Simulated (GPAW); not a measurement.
# Charge redistribution in LiHg

LiHg in the cubic space group Pm3̄m, a = 3.363 Å. The map shows the electron density less that of free, spherical, neutral atoms set at the same places, in a plane through a Hg atom and its nearest Li neighbour. It comes from a density by PBE in GPAW (a 550 eV cutoff and 7 × 7 × 7 k-points). The geometry is the one relaxed with PBE. Green marks more electrons than in the free atoms, pink fewer; grey discs hide the 0.65 Å about each nucleus in or near the plane.

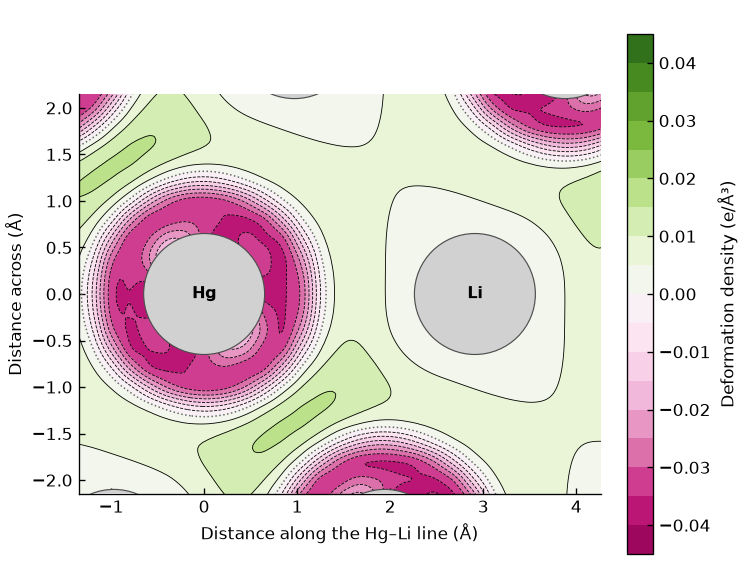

Hg and Li are 2.91 Å apart, and the deformation density between them is highest about halfway, at 0.009 e/Å³. There is no strong ridge between the nuclei, as is usual for metals, whose bonding electrons are spread over the whole crystal. Whether LiHg takes this structure at room conditions isn't tested here.

Unless a measurement is named, the values are calculated.

Measured cost: 14 s on 1 thread of Intel Xeon at 2.80GHz (Skylake/Cascade Lake), shared host (GPAW, SCF and density, PBE, LiHg, 2 atoms, k-mesh 7×7×7, cutoff 550 eV).
